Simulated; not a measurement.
# I(V) of Zr(0001) / 5.0 Å / 5 layers Hf(0001) / 4.5 Å / Zr(0001)

Wanted: I(V), the biased transmission and the potential profile of Zr(0001) / 5.0 Å / 5 layers Hf(0001) / 4.5 Å / Zr(0001).

Calculated with an electronic-structure code; plane-wave DFT, PBE, PAW files; density and current solved under bias between two reservoirs (Landauer), atoms on ideal sites; PAW set soft_1.

## (1) Starting point

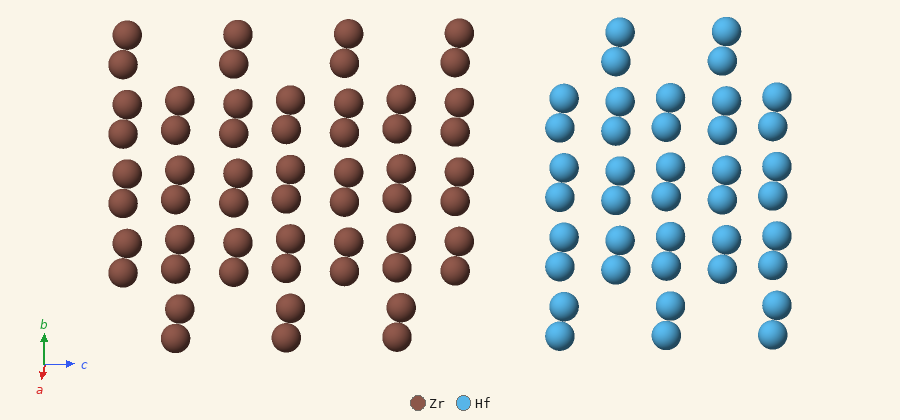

The cell as given, in part (zirconium brown, hafnium blue). Drawn is a stretch of 30 Å of the 66 Å that the atoms span along c, seen along the normal of the bc plane, with neighbouring cells across it.

The cell holds 25 atoms: 20 Zr and 5 Hf. Cell: a = 3.232 Å, b = 3.232 Å, c = 79.719 Å, α = 90.0°, β = 90.0°, γ = 120.0°. It derives from Zr and Hf. Regions: left lead, 10 atoms (10 Zr); right lead, 10 atoms (10 Zr); film, 5 atoms (5 Hf). Vacuum lies along c.

## (2) With a voltage probe of 25 meV

The density is solved on a 7×7 mesh with one point along the slab's normal, since vacuum closes the cell; the transmission takes a finer 14×14 mesh, because tunnelling weighs small parts of the zone. The current is taken at 300 K, and the energy step of 0.036 eV resolves that Fermi function; the density is filled with the wider smearing of 0.1 eV, which the coarser mesh needs. The outer part of each lead acts as a reservoir. The middle film gets a voltage probe: a level width of 0.025 eV and a Fermi level of its own, at which no net current enters it.

File input.yaml:

```yaml
crystal:
  lattice:
    - [3.232, 0.0, 0.0]
    - [-1.616, 2.798994105, 0.0]
    - [0.0, 0.0, 79.71884093]
  atoms:
    - { symbol: Zr, position: [0.3333333333, 0.6666666667, 0.0878086023] }
    - { symbol: Zr, position: [0.6666666667, 0.3333333333, 0.1200908077] }
    - { symbol: Zr, position: [0.3333333333, 0.6666666667, 0.1523730132] }
    - { symbol: Zr, position: [0.6666666667, 0.3333333333, 0.1846552186] }
    - { symbol: Zr, position: [0.3333333333, 0.6666666667, 0.2169374241] }
    - { symbol: Zr, position: [0.6666666667, 0.3333333333, 0.2492196295] }
    - { symbol: Zr, position: [0.3333333333, 0.6666666667, 0.2815018349] }
    - { symbol: Zr, position: [0.6666666667, 0.3333333333, 0.3137840404] }
    - { symbol: Zr, position: [0.3333333333, 0.6666666667, 0.3460662458] }
    - { symbol: Zr, position: [0.6666666667, 0.3333333333, 0.3783484512] }
    - { symbol: Hf, position: [0.3333333333, 0.6666666667, 0.4410688815] }
    - { symbol: Hf, position: [0.6666666667, 0.3333333333, 0.4721024515] }
    - { symbol: Hf, position: [0.3333333333, 0.6666666667, 0.5031360215] }
    - { symbol: Hf, position: [0.6666666667, 0.3333333333, 0.5341695915] }
    - { symbol: Hf, position: [0.3333333333, 0.6666666667, 0.5652031616] }
    - { symbol: Zr, position: [0.6666666667, 0.3333333333, 0.6216515488] }
    - { symbol: Zr, position: [0.3333333333, 0.6666666667, 0.6539337542] }
    - { symbol: Zr, position: [0.6666666667, 0.3333333333, 0.6862159596] }
    - { symbol: Zr, position: [0.3333333333, 0.6666666667, 0.7184981651] }
    - { symbol: Zr, position: [0.6666666667, 0.3333333333, 0.7507803705] }
    - { symbol: Zr, position: [0.3333333333, 0.6666666667, 0.7830625759] }
    - { symbol: Zr, position: [0.6666666667, 0.3333333333, 0.8153447814] }
    - { symbol: Zr, position: [0.3333333333, 0.6666666667, 0.8476269868] }
    - { symbol: Zr, position: [0.6666666667, 0.3333333333, 0.8799091923] }
    - { symbol: Zr, position: [0.3333333333, 0.6666666667, 0.9121913977] }
kpoints:
  mp_grid: { grid: [7, 7, 1] }
hamiltonian:
  xc: pbe
  pseudopotentials: { kind: paw, paw: { folder: soft_1 } }
scf:
  occupations: { method: fermi_dirac, width: 0.1 }
  max_iter: 80
output:
  current_voltage:
    leads: [[4, 6], [19, 21]]
    bias: [0.5]
    kmesh: [14, 14]
    de: 0.036
    electrode_ends: [9, 15]
    voltage_probe: { sites: [10, 14], broadening: 0.025 }
  write_potential: true
  write_density: true
  volumetric_format: npy
```

On the command line:

```sh
$ dft run input.yaml --threads 4 --pin off --max-ram 15360MiB --backend cpu --events-out ev --progress --plain --runs-dir out
```

Numbers of over 12 decimals in the logs are rounded to 6 here.

Output:

```text
Engine: dft, aarch64-unknown-linux-gnu
Pseudopotentials: kind: paw
Pseudopotential: Zr, paw, valence charge 12, recommended cutoff 420 eV (normal), soft_1/Zr.paw
Pseudopotential: Hf, paw, valence charge 26, recommended cutoff 420 eV (normal), soft_1/Hf.paw
Functional definition: PBE
  parameter kappa = 0.804
  parameter beta = 0.066725
  exchange = pbe_x(kappa = kappa, mu = beta*pi^2/3)
  correlation = pbe_c(beta = beta)
Crystal: 25 atoms, lattice volume = 721.164 Å³
Basis set: ecut = 420 eV, 14355 PW (Γ)
Bands: 222, of which v1, the nominal top of the filled ones, is band 185 counted from 1 (184 counted from 0)
Symmetry: 6 space group operations
Space group: P3m1 (ITA 156), of the structure as read, at distance tolerance 9.0e-5 Å
k-points: 8 of 49 (time reversal used)
Non-local potential: Zr, projectors of the file, l = 0: 3, l = 1: 2, l = 2: 2, l = 3: 1
Non-local potential: Hf, projectors of the file, l = 0: 3, l = 1: 2, l = 2: 2, l = 3: 3
PAW form: soft (Blöchl's): semilocal exchange-correlation on the pseudo side does not see the compensation charge
PAW one-centre angular grid: Zr, 590 points (default); XC on 64 Gauss nodes
PAW one-centre angular grid: Hf, 590 points (default); XC on 64 Gauss nodes
Initial wavefunctions: pseudopotential atomic-orbital guess
Functional: x = pbe(κ = 0.804, μ = 0.219515), c = pbe(β = 0.066725)
SCF iter   1: F=—  HF=-162294.886734 eV  |F-HF|=—  |Δ(HF+E_count)|=         —  Δρ=4.00e-2  dr2=1.59e3  ethr=3.10e-3  ⟨swp⟩=9.0  Hψ=6841  notcnv=0
preconditioner: auto → LDOS  [metal: Δε(μ)=0.019 eV  Ē_g=6.321 eV  σ=0.100 eV  W_gap=0.05  n_scr=210 (ndim 8)  ℏωp=18.0 eV  f_vac=0.140  D(μ)=38.03/eV (n_scr^D=396)  β→1.0]
SCF iter   2: F=—  HF=-162290.499264 eV  |F-HF|=—  |Δ(HF+E_count)|=    4.39e0  Δρ=3.38e-2  dr2=4.54e2  ethr=3.10e-3  ⟨swp⟩=8.1  Hψ=5619  notcnv=0
SCF iter   3: F=—  HF=-162283.892836 eV  |F-HF|=—  |Δ(HF+E_count)|=    6.61e0  Δρ=9.56e-3  dr2=1.14e1  ethr=3.10e-3  ⟨swp⟩=5.8  Hψ=4506  notcnv=0
SCF iter   4: F=—  HF=-162283.535139 eV  |F-HF|=—  |Δ(HF+E_count)|=   3.58e-1  Δρ=3.40e-3  dr2=2.36e0  ethr=3.08e-3  ⟨swp⟩=3.1  Hψ=2473  notcnv=0
SCF iter   5: F=—  HF=-162283.539855 eV  |F-HF|=—  |Δ(HF+E_count)|=   4.72e-3  Δρ=1.61e-3  dr2=1.14e-1  ethr=6.37e-4  ⟨swp⟩=2.0  Hψ=2155  notcnv=0
SCF iter   6: F=—  HF=-162283.526784 eV  |F-HF|=—  |Δ(HF+E_count)|=   1.31e-2  Δρ=6.93e-4  dr2=1.44e-1  ethr=3.08e-5  ⟨swp⟩=2.2  Hψ=3285  notcnv=0
SCF iter   7: F=—  HF=-162283.525914 eV  |F-HF|=—  |Δ(HF+E_count)|=   8.70e-4  Δρ=3.05e-4  dr2=2.23e-2  ethr=3.08e-5  ⟨swp⟩=1.2  Hψ=1780  notcnv=0
SCF iter   8: F=—  HF=-162283.526019 eV  |F-HF|=—  |Δ(HF+E_count)|=   1.05e-4  Δρ=1.14e-4  dr2=1.08e-3  ethr=6.03e-6  ⟨swp⟩=2.2  Hψ=2418  notcnv=0
SCF iter   9: F=—  HF=-162283.526012 eV  |F-HF|=—  |Δ(HF+E_count)|=   6.96e-6  Δρ=5.17e-5  dr2=4.11e-4  ethr=2.93e-7  ⟨swp⟩=3.4  Hψ=4083  notcnv=0
SCF iter  10: F=—  HF=-162283.526022 eV  |F-HF|=—  |Δ(HF+E_count)|=   9.60e-6  Δρ=2.74e-5  dr2=2.54e-4  ethr=1.11e-7  ⟨swp⟩=7.6  Hψ=3445  notcnv=1
SCF iter  11: F=—  HF=-162283.526024 eV  |F-HF|=—  |Δ(HF+E_count)|=   1.70e-6  Δρ=9.37e-6  dr2=8.64e-6  ethr=6.87e-8  ⟨swp⟩=1.6  Hψ=2235  notcnv=0
SCF iter  12: F=—  HF=-162283.525905 eV  |F-HF|=—  |Δ(HF+E_count)|=   1.18e-4  Δρ=4.66e-6  dr2=1.25e-6  ethr=2.33e-9  ⟨swp⟩=3.9  Hψ=3452  notcnv=0
SCF iter  13: F=-162283.525906 eV  HF=-162283.525906 eV  |F-HF|=7.82e-8  |Δ(HF+E_count)|=   4.09e-7  Δρ=1.68e-6  dr2=9.23e-8  ethr=2.70e-11  ⟨swp⟩=31.8  Hψ=14216  notcnv=0
SCF 1 converged in 13 iterations: F = -162283.525906 eV  dr2 = 9.23e-8
  greatest PAW one-centre occupation: 0.999 electrons in one spin orbital (limit 2), on the Hf atom at site 10 (counted from 0), in its partial waves of l = 0
bias +0 V, iteration  1: dr2 2.98e-1 eV, mean Fermi level 11.0827 eV
bias +0 V, iteration  2: dr2 2.88e-3 eV, mean Fermi level 11.0837 eV
bias +0 V, iteration  3: dr2 4.39e-4 eV, mean Fermi level 11.0847 eV
bias +0 V, iteration  4: dr2 2.07e-4 eV, mean Fermi level 11.0851 eV
bias +0 V, iteration  5: dr2 1.00e-5 eV, mean Fermi level 11.0852 eV
bias +0 V, iteration  6: dr2 4.31e-6 eV, mean Fermi level 11.0853 eV
bias +0 V, iteration  7: dr2 5.29e-7 eV, mean Fermi level 11.0854 eV
bias +0 V, iteration  8: dr2 2.33e-8 eV, mean Fermi level 11.0855 eV
transmission: 142 of 1392 steps passed
transmission: 282 of 1392 steps passed
[...]
transmission: 1392 of 1392 steps passed
bias +0.5 V, iteration  1: dr2 1.02e3 eV, mean Fermi level 11.0587 eV
bias +0.5 V, iteration  2: dr2 1.37e2 eV, mean Fermi level 11.0955 eV
bias +0.5 V, iteration  3: dr2 7.07e0 eV, mean Fermi level 11.0964 eV
bias +0.5 V, iteration  4: dr2 3.61e-2 eV, mean Fermi level 11.0976 eV
bias +0.5 V, iteration  5: dr2 3.32e-3 eV, mean Fermi level 11.0979 eV
bias +0.5 V, iteration  6: dr2 6.45e-4 eV, mean Fermi level 11.0980 eV
bias +0.5 V, iteration  7: dr2 9.68e-5 eV, mean Fermi level 11.0981 eV
bias +0.5 V, iteration  8: dr2 3.52e-5 eV, mean Fermi level 11.0981 eV
bias +0.5 V, iteration  9: dr2 1.56e-6 eV, mean Fermi level 11.0981 eV
bias +0.5 V, iteration 10: dr2 3.55e-7 eV, mean Fermi level 11.0982 eV
bias +0.5 V, iteration 11: dr2 6.86e-9 eV, mean Fermi level 11.0982 eV
transmission: 140 of 1392 steps passed
transmission: 279 of 1392 steps passed
[...]
transmission: 1392 of 1392 steps passed
bias +0.5 V, iteration  1: dr2 3.35e-1 eV, mean Fermi level 11.0948 eV
bias +0.5 V, iteration  2: dr2 3.30e-2 eV, mean Fermi level 11.0944 eV
bias +0.5 V, iteration  3: dr2 1.98e-3 eV, mean Fermi level 11.0946 eV
bias +0.5 V, iteration  4: dr2 1.34e-4 eV, mean Fermi level 11.0945 eV
bias +0.5 V, iteration  5: dr2 3.34e-6 eV, mean Fermi level 11.0945 eV
bias +0.5 V, iteration  6: dr2 7.09e-7 eV, mean Fermi level 11.0945 eV
bias +0.5 V, iteration  7: dr2 7.57e-8 eV, mean Fermi level 11.0945 eV
transmission: 140 of 1392 steps passed
transmission: 279 of 1392 steps passed
[...]
transmission: 1392 of 1392 steps passed
bias +0.5 V, iteration  1: dr2 1.09e-1 eV, mean Fermi level 11.0964 eV
bias +0.5 V, iteration  2: dr2 1.08e-2 eV, mean Fermi level 11.0966 eV
bias +0.5 V, iteration  3: dr2 8.18e-4 eV, mean Fermi level 11.0965 eV
bias +0.5 V, iteration  4: dr2 4.55e-5 eV, mean Fermi level 11.0966 eV
bias +0.5 V, iteration  5: dr2 1.20e-6 eV, mean Fermi level 11.0966 eV
bias +0.5 V, iteration  6: dr2 4.92e-7 eV, mean Fermi level 11.0966 eV
bias +0.5 V, iteration  7: dr2 6.78e-8 eV, mean Fermi level 11.0966 eV
transmission: 140 of 1392 steps passed
transmission: 279 of 1392 steps passed
[...]
transmission: 1392 of 1392 steps passed
WARN: The input density's exchange-correlation potential varies sharply where the density is thin. Do not read a vacuum level from v_tot or v_xc, or from such a field of the output density. On a cell that repeats whose density bears no net charge and no dipole along the vacuum's axis use v_es (v_loc + v_h of the components); under efield.dipole_correction with no amplitude use v_es + v_field, which holds any external [...]
SCF converged after 13 iterations
Free energy (F): -162283.525906 eV
Harris-Foulkes:  -162283.525906 eV  (|F-HF|=7.82e-8)
Internal energy: -162282.410528 eV  (E = F + TS)
E sigma→0 (E₀):  -162282.968217 eV
Entropy (-TS):   -1.115378 eV (-44.615 meV/atom)
Fermi energy:    11.088191 eV
--- Per-component energies (eV) ---
  E_band       = -3610.819580
  E_kinetic    = 8341.046215
  E_local      = -1008602.560183  (includes V_loc(G=0)·N_el)
  E_nonlocal   = 1791.528730
  E_hartree    = 500970.927978
  E_xc         = -4413.627474
  E_vxc        = -4912.391705  (∫ρ·V_xc dr)
  E_paw        = -97757.642661  (= ΣΔE_a)
  E_vpaw       = -2170.455230  (= ΣTr[D̂ρ^β])
  E_aug_tail   = -0.000101  (compensation charges beyond the density's cutoff)
  E_ewald      = 437387.916967
  E_smearing   = -1.115378  (= −TS)
  E_closure    = 0.000000  (closes the sum)
  Σ components = -162283.525906   (vs F -162283.525906, Δ=0.00e0)
--- Band table (eV; the first three rows and the last of 8) ---
  k-point 0: bands = [... 181 lower, 11.7934, 11.7937, 11.7937, 11.8544, 11.8655, 11.8655, 11.8677, 11.8682, ... 33 higher]
  k-point 1: bands = [... 181 lower, 11.2423, 11.3418, 11.3588, 11.3616, 11.4263, 11.4290, 11.4492, 11.5657, ... 33 higher]
  k-point 2: bands = [... 181 lower, 10.6237, 10.7657, 10.8511, 11.0328, 11.0329, 11.1567, 11.2109, 11.3581, ... 33 higher]
  k-point 7: bands = [... 181 lower, 10.4293, 10.7753, 10.8372, 10.8559, 10.8920, 10.9407, 10.9447, 10.9785, ... 33 higher]
--- Current–voltage curve ---
  leads      : [4, 6] from 7.00 to 30.16 and [19, 21] from 49.56 to 72.72 Å, reservoirs outside 21.74 and 57.98
  electrodes : end at 30.16 and 49.56 Å
  density    : 368 bands, filled at a thermal energy of 1.000e-1 eV; current at 300 K
  bias (V)   current (A)   every other point   every other energy   edges, levels   drop (V)   electrons moved   misfit (meV)   iterations
        +0      0.0000e0            0.0000e0             0.0000e0        0.0000e0     +0.000            0.00e0           45.4   8
      +0.5     1.8476e-6           1.9325e-6            1.8465e-6       1.6845e-7     +0.457           2.29e-3           55.9   25
  At 0 V the conductance is 4.1500e-6 S, 4.5875e13 S/m².
```

It took 24 min on 4 threads of Arm Neoverse V1, shared host; peak memory 5.7 GiB; 83 min of CPU time.

Numbers from this step:

```yaml
free_energy: -162283.5259 eV
energy_at_zero_smearing: -162282.9682 eV
fermi_energy: 11.09 eV
conductance_at_0_v: 4.59e13 S/m²
conductance_at_0_v_per_cell: 0.05356 G₀
current_at_0p5_v: 1.85e-6 A
voltage_drop_at_0p5_v: 0.4569 V
cell_area: 9.046 Å²
i_v_at_the_lowest_positive_bias_per_cell: 0.04769 G₀
```

Cell area 9.046 Å². Table of current through one cell, I by bias:

| bias (V) | current through one cell, I (μA) |
| --- | --- |
| 0.000 | 0 |
| 0.500 | 1.85 |

Curves for up to five of the biases; the window between the two Fermi levels is ±V/2. Transmission per spin, zone mean against energy, zero at the mean Fermi level; read off at these points:

```
energy (eV)     0 V    0.5 V
     -0.540       -   0.0226
     -0.432       -  0.00944
     -0.288  0.0114   0.0103
     -0.216  0.0212  0.00465
     -0.180  0.0119  0.00537
     -0.072  0.0232  0.00397
      0.000  0.0259  0.00356
      0.036  0.0418  0.00839
      0.072  0.0353   0.0143
      0.180  0.0648   0.0198
      0.288  0.0596   0.0330
      0.432       -   0.0304
      0.540       -   0.0416
```

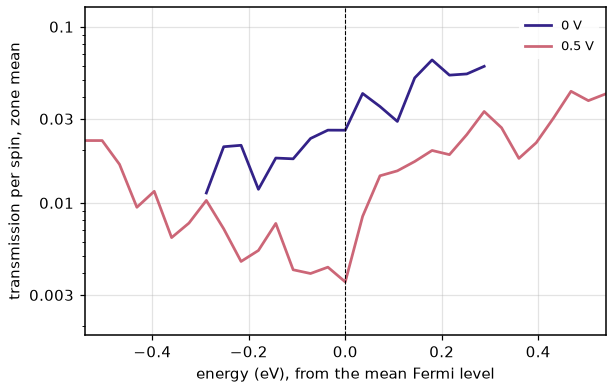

Transmission per spin, zone mean against energy.

The open channels of the leads at 0 V, zone mean by energy, zero at the Fermi level:

| energy (eV) | channels left | channels right |
| --- | --- | --- |
| -0.288 | 0.383 | 0.383 |
| -0.252 | 0.383 | 0.383 |
| -0.216 | 0.444 | 0.444 |
| -0.180 | 0.490 | 0.490 |
| -0.144 | 0.612 | 0.612 |
| -0.108 | 0.490 | 0.490 |
| -0.072 | 0.459 | 0.490 |
| -0.036 | 0.490 | 0.490 |
| 0.000 | 0.551 | 0.551 |
| 0.036 | 0.704 | 0.704 |
| 0.072 | 0.832 | 0.837 |
| 0.108 | 0.837 | 0.837 |
| 0.144 | 1.02 | 1.02 |
| 0.180 | 1.14 | 1.14 |
| 0.216 | 1.33 | 1.33 |
| 0.252 | 1.27 | 1.27 |
| 0.288 | 1.23 | 1.23 |

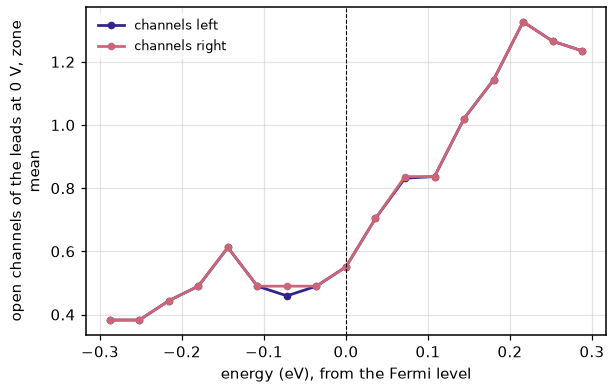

Open channels of the leads at 0 V, zone mean, plotted against energy.

Hartree potential energy less that at 0 V, planar mean, 0.5 V against z:

| z (Å) | Hartree potential energy less that at 0 V, planar mean, 0.5 V (eV) |
| --- | --- |
| 0 | 0.00869 |
| 5 | 0.262 |
| 10 | 0.261 |
| 15 | 0.258 |
| 20 | 0.248 |
| 25 | 0.233 |
| 30 | 0.227 |
| 35 | 0.0174 |
| 40 | -0.0671 |
| 45 | -0.113 |
| 50 | -0.196 |
| 55 | -0.213 |
| 60 | -0.221 |
| 65 | -0.236 |
| 70 | -0.238 |
| 75 | -0.234 |

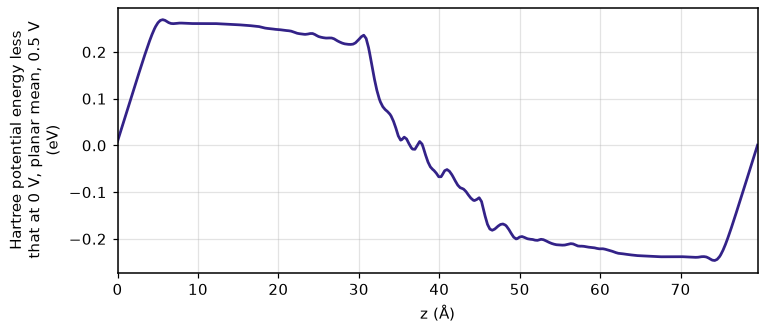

Hartree potential energy less that at 0 V, planar mean, 0.5 V against z.

The biased cycles converged, and the potential of a lead differs from one period to the next by at most 56 meV, more than the few hundredths of an eV wanted.

By hand: at 0.5 V the transmission averages 0.00980 per spin between −V/2 and V/2, so I ≈ G0 T V = 7.748×10⁻⁵ S × 0.00980 × 0.5 V = 3.8e-7 A, against 1.8e-6 A from the program's sum. The listed transmission is the coherent part alone; the rest of the current passes by way of the voltage probe.

(Continued in part 2 of 2.)

[Logs are printed without paths, hosts, clocks, repeated set-up lines and the standing remarks that a program may print on its own settings, such as how far it seeks lower states.]

[Hosts, paths, dates, database ids (printed as entryN), source tags and the programs' standing remarks are cut or masked in the printed files.]
